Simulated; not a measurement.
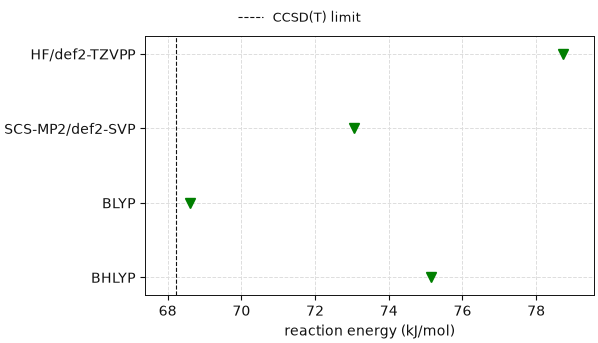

Electronic reaction energy of Si₂NH₅F₂ (N[Si](F)(F)[SiH3]) + CH₄ (C) → CH₆F₂Si₂ (C[Si](F)(F)[SiH3]) + NH₃ (N) (SMILES in brackets) at several levels (functionals in def2-TZVPP unless a basis is named), isolated molecules at PBE0-D4 triple-zeta geometries, minima by their frequencies, no zero-point or thermal terms. The line is frozen-core CCSD(T) at the basis limit (MP2 extrapolated from triple and quadruple zeta, plus CCSD(T) less MP2 in a smaller set). The distance of SCS-MP2/def2-SVP to the limit includes basis error.

Question: Which level comes closest to the line (CCSD(T) limit), and which misses most?

Answer: Closest BLYP (68.6 kJ/mol), against 68.2 kJ/mol; farthest HF/def2-TZVPP (78.7 kJ/mol).

Question: Give the values.

Answer:
```tsv
level	kJ/mol	less CCSD(T) limit
HF/def2-TZVPP	78.7	10.5
SCS-MP2/def2-SVP	73.1	4.8
BLYP	68.6	0.4
BHLYP	75.1	6.9
CCSD(T) limit	68.2	0.0
```
